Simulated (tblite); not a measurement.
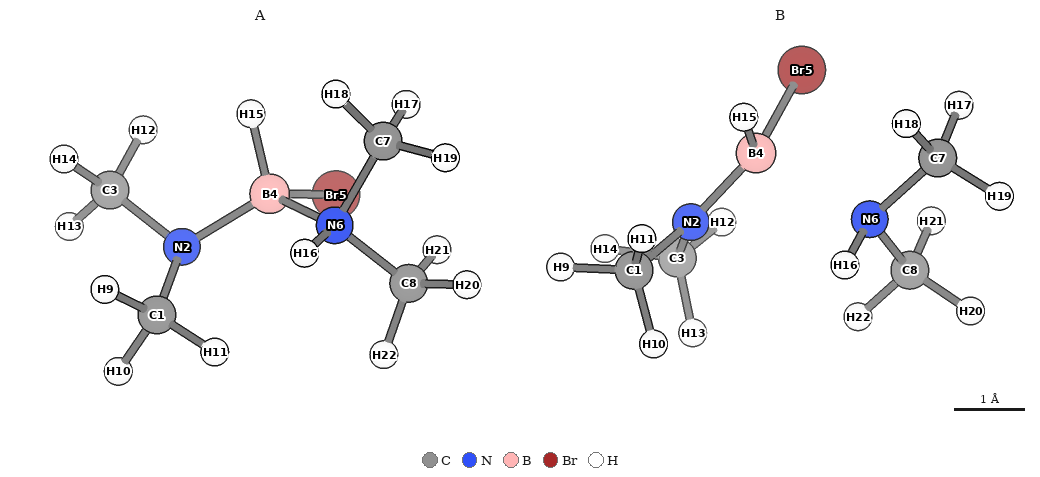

Two geometries of C₄H₁₄BBrN₂, drawn at one scale. One is the start of a relaxation, the other its converged end. The picture is a ball-and-stick view, seen at a tilt.

The calculation used GFN2-xTB geometry optimisation, gas phase (tblite 0.8.0). 

Which geometry has the lower energy?

Answer. Structure B is the relaxed one. The energy falls by 34.9 kcal/mol in 183 geometry steps. The atom that moves furthest after the best rigid fit is H11 (2.28 Å). Largest moves by element: H 2.28 Å, Br 2.18 Å, C 1.28 Å, B 0.95 Å, N 0.54 Å. Among the contacts that change: Br5–H21 2.164 → 2.859 Å, Br5–C8 2.837 → 3.349 Å, B4–C7 2.372 → 2.832 Å, B4–N6 1.504 → 1.948 Å. Among the angles between lasting bonds that change: C3–N2–B4 111.9° → 126.5°, N2–B4–Br5 106.4° → 117.3°, Br5–B4–H15 105.8° → 114.3°. The run took 2.9 s on 1 thread of Arm Neoverse N1, on a shared host.
